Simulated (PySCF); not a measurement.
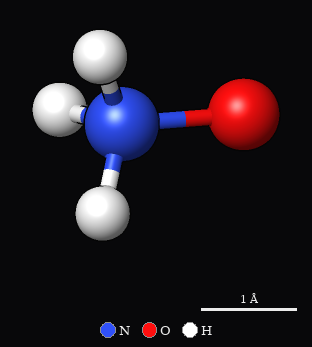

NH₃O, before the relaxation. Style: ball-and-stick. Shown at a tilt.

The start comes from GFN2-xTB.

Level of theory: PBE0-D3(BJ)/def2-SVP geometry optimisation, gas phase (PySCF).

```xyz
5

N    -0.0400    0.0039    0.0007
O     1.2947   -0.1035   -0.1298
H    -0.3374   -0.1511    0.9875
H    -0.3731    0.9496   -0.2840
H    -0.5356   -0.6961   -0.5916
```

Q: Where does the relaxation end?

A: The atom that moves furthest after the best rigid fit is N1 (0.052 Å). Largest moves by element: N 0.052 Å, H 0.033 Å, O 0.015 Å. Near-neighbour distances that change, for instance: N1–O2 1.345 → 1.308 Å, N1–H3 1.042 → 1.050 Å. Bond angles that change, for instance: H3–N1–H4 107.6° → 102.8°, O2–N1–H3 111.3° → 115.5°. Over 4 geometry steps the energy falls by 6.62 kJ/mol. The run took 2.5 s on 1 thread of AMD EPYC 7R13 Processor, on a shared host.

The structure at the end:

```xyz
5

N     0.0117   -0.0003   -0.0045
O     1.3092   -0.1046   -0.1313
H    -0.3614   -0.1447    0.9662
H    -0.3962    0.9288   -0.2739
H    -0.5547   -0.6764   -0.5738
```

After the run, drawn alike:

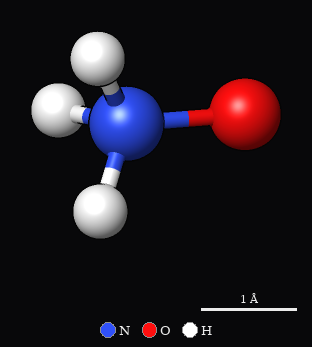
